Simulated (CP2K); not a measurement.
# PM6 run of BNH2Br (SMILES N[B]Br)

What is the vertical doublet–quartet gap of BNH2Br at PM6? 

The calculation is run with CP2K 2026.2.

4 further runs of the same task are left out: 2 that didn't finish, 2 set aside as unsound or not needed.

## Step 1: The molecule

BNH2Br: 5 atoms, total charge 0, spin state doublet. As SMILES, `N[B]Br`. Geometry: relaxed at GFN2-xTB. This is one conformer, not always the lowest.

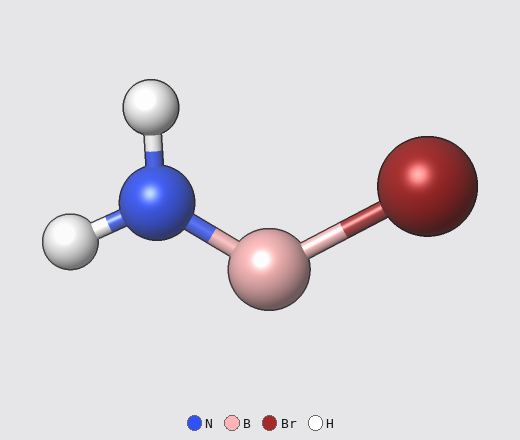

Viewed from a chosen angle; nitrogen blue, boron pink, bromine red, hydrogen white.

## Step 2: The energy at PM6

calc.inp reads:

```
&global
    project calc
    run_type ENERGY
    print_level MEDIUM
&end global
&force_eval
    method QS
    &dft
        multiplicity 2
        uks T
        &qs
            method PM6
            eps_default 1.0E-10
            &se
                &coulomb
                    cutoff [angstrom] 50
                    rc_range [angstrom] 0
                &end coulomb
                &exchange
                    cutoff [angstrom] 50
                    rc_range [angstrom] 0
                &end exchange
            &end se
        &end qs
        ! isolated system
        &poisson
            periodic NONE
            poisson_solver ANALYTIC
        &end poisson
        ! self-consistent field
        &scf
            scf_guess ATOMIC
            eps_scf 1.0E-06
            max_scf 100
            &diagonalization
                algorithm STANDARD
            &end diagonalization
            &mixing
                method DIRECT_P_MIXING
                alpha 0.4
            &end mixing
        &end scf
        &print
            &moments
                periodic F
                reference COM
                max_moment 1
            &end moments
            &mo ON
                energies T
                occupation_numbers T
                ndigits 6
                &each
                    qs_scf 0
                &end each
                add_last NUMERIC
            &end mo
            &hirshfeld OFF
            &end hirshfeld
        &end print
    &end dft
    ! atoms, cell and kinds
    &subsys
        &cell
            abc 12.7 12.5 11.8
            periodic NONE
        &end cell
        &coord
            N     -0.371960     0.416500    -0.248880
            B     -0.164560    -0.510900     0.744460
            Br     1.445840    -1.508420     0.827890
            H     -1.206370     0.972800    -0.340890
            H      0.297050     0.630020    -0.982580
        &end coord
        &topology
            &center_coordinates
            &end center_coordinates
        &end topology
    &end subsys
&end force_eval
```

On the command line:

```
$ OMP_NUM_THREADS=1 cp2k.psmp -i calc.inp > calc.out 2>&1
```

The program printed (excerpt; [...] marks lines left out):

```text
CP2K| version string:                                       CP2K version 2026.2
[...]
 GLOBAL| Method name                                                        CP2K
[...]
 GLOBAL| Run type                                                         ENERGY
[...]
                             - Atoms:                                          5
[...]
                             - Spherical basis functions:                     19
[...]
 Number of electrons:                                                          9
[...]
     1 P_Mix/Diag. 0.40E+00    0.0     0.57372424       -14.8321383615 -1.48E+01
[...]
    19 DIIS/Diag.  0.16E-06    0.0     0.00000029       -18.0406087145 -3.28E-12
  *** SCF run converged in    19 steps ***
  Core-core repulsion energy [eV]:                            595.00687981960152
  Core Hamiltonian energy [eV]:                              -770.16961414188495
  Two-electron integral energy [eV]:                         -631.49438882802212
  Electronic energy [eV]:                                   -1085.91680855589607
  Total energy [eV]:                                         -490.90992873629443
  Atomic reference energy [eV]:                               490.40587218550638
  Heat of formation [kcal/mol]:                               -11.62382112038405
[...]
 SE_DIPOLE| Moment [Debye]          1.57029625      -2.60633641       2.08265830
 SE_DIPOLE| Derivative [a.u.]       0.00000000       0.00000000       0.00000000
 ENERGY| Total FORCE_EVAL ( QS ) energy [hartree]            -18.040608714503687
[...]
```

Wall time 1.3 s (1 thread of AMD EPYC 7R43 (Zen 3), shared host); peak memory 0.18 GiB.

## Step 3: The quartet, same level

job.inp reads:

```
&global
  project_name job
  run_type ENERGY
  print_level MEDIUM
&end global

&force_eval
  method QUICKSTEP
  &dft
    charge 0
    multiplicity 4
    lsd T
    &qs
      method PM6
      eps_default 1.0E-10
      &se
        &coulomb
          cutoff [angstrom] 50
          rc_range [angstrom] 0
        &end coulomb
        &exchange
          cutoff [angstrom] 50
          rc_range [angstrom] 0
        &end exchange
      &end se
    &end qs
    ! no periodic images
    &poisson
      periodic NONE
      poisson_solver ANALYTIC
    &end poisson
    ! self-consistent field
    &scf
      scf_guess ATOMIC
      eps_scf 1.0E-06
      max_scf 40
      &ot ON
        minimizer CG
        preconditioner FULL_SINGLE_INVERSE
      &end ot
      &outer_scf
        eps_scf 1.0E-06
        max_scf 10
      &end outer_scf
    &end scf
    ! extra output
    &print
      &moments
        periodic F
        reference COM
        max_moment 1
      &end moments
      &mo_cubes
        nlumo 3
        nhomo -1
        write_cube F
      &end mo_cubes
      &hirshfeld OFF
      &end hirshfeld
    &end print
  &end dft
  &subsys
    &cell
      abc [angstrom] 12.7 12.5 11.8
      periodic NONE
    &end cell
    &coord
      N     -0.371960     0.416500    -0.248880
      B     -0.164560    -0.510900     0.744460
      Br     1.445840    -1.508420     0.827890
      H     -1.206370     0.972800    -0.340890
      H      0.297050     0.630020    -0.982580
    &end coord
    &topology
      &center_coordinates
      &end center_coordinates
    &end topology
  &end subsys
&end force_eval
```

On the command line:

```
$ OMP_NUM_THREADS=1 cp2k.psmp -i job.inp -o job.out
```

The program printed (excerpt; [...] marks lines left out):

```text
CP2K| version string:                                       CP2K version 2026.2
[...]
 GLOBAL| Method name                                                        CP2K
[...]
 GLOBAL| Run type                                                         ENERGY
[...]
                             - Atoms:                                          5
[...]
                             - Spherical basis functions:                     19
[...]
 Number of electrons:                                                         10
[...]
     1 OT CG       0.80E-01    0.0     0.17905369       -16.0054865160 -1.60E+01
[...]
    26 OT CG       0.68E+00    0.0     0.00000095       -17.8891051797 -1.36E-10
  *** SCF run converged in    26 steps ***
  Core-core repulsion energy [eV]:                            595.00687981960152
  Core Hamiltonian energy [eV]:                              -742.69443125405803
  Two-electron integral energy [eV]:                         -678.19951292236021
  Electronic energy [eV]:                                   -1081.79418771523819
  Total energy [eV]:                                         -486.78730789563650
  Atomic reference energy [eV]:                               490.40587218550638
  Heat of formation [kcal/mol]:                                83.44608150076256
[...]
 SE_DIPOLE| Moment [Debye]         -1.17347700      -1.20802611       2.31382937
 SE_DIPOLE| Derivative [a.u.]       0.00000000       0.00000000       0.00000000
 *** WARNING in qs_scf_post_se.F:140 :: Printing of MO cube files not ***
 *** implemented for Semi-Empirical method.                           ***
 ENERGY| Total FORCE_EVAL ( QS ) energy [hartree]            -17.889105179718754
[...]
```

Run time: 3.3 s. Hardware: 1 thread of AMD EPYC 7R43 (Zen 3), shared host; peak memory 0.18 GiB.

## Step 4: What came out

Level: PM6.

```
                                        quantity           value
                           doublet: total energy    -18.04061 Eh
                          doublet: dipole moment          3.69 D
     doublet: HOMO energy (highest over α and β)        -8.46 eV
                      doublet: heat of formation  -11.6 kcal/mol
                           quartet: total energy    -17.88911 Eh
                          quartet: dipole moment          2.86 D
                      quartet: heat of formation   83.4 kcal/mol
vertical energy of the quartet above the doublet        4.123 eV
```

In words: At this shape the quartet lies 4.12 eV (95 kcal/mol) above the doublet.
